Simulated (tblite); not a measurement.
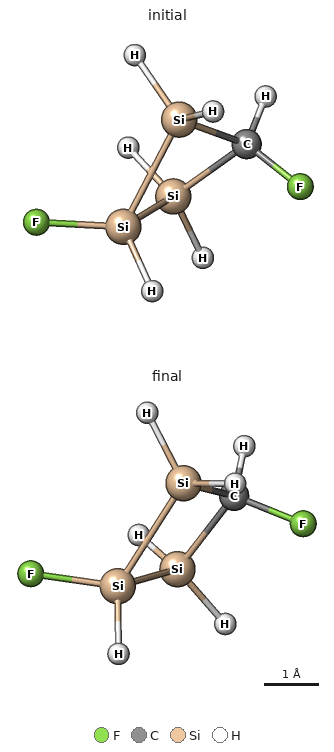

The structure of CH$_{6}$F$_{2}$Si$_{3}$ before (top) and after (bottom) a relaxation, at one scale.

Style: ball-and-stick. Shown from a free direction.

All numbers below come from tblite 0.8.0, GFN2-xTB geometry optimisation, gas phase. 

### What changed between the two?

The largest moves after the best rigid fit, 0.63 Å, are those of H atoms. Largest moves by element: H 0.63 Å, F 0.52 Å, C 0.30 Å, Si 0.24 Å. Among the contacts that change: Si–Si 2.759 → 3.091 Å, Si–Si 2.264 → 2.342 Å, C–F 1.341 → 1.404 Å, C–Si 1.925 → 1.959 Å. Bond angles that change, for instance: F–Si–H 113.6° → 98.8°, Si–C–Si 91.4° → 104.2°, F–C–H 113.5° → 104.2°. Among other motions, torsion angles change about Si–Si by about 25°, Si–Si by about 25°. Over 59 geometry steps the energy falls by 14.7 kcal/mol.

The GFN2-xTB geometry optimisation behind this (12 atoms in its input) took 0.63 s on one thread of Arm Neoverse N1, with a peak memory of 0.18 GiB. The host was shared with other jobs, which can slow a run.
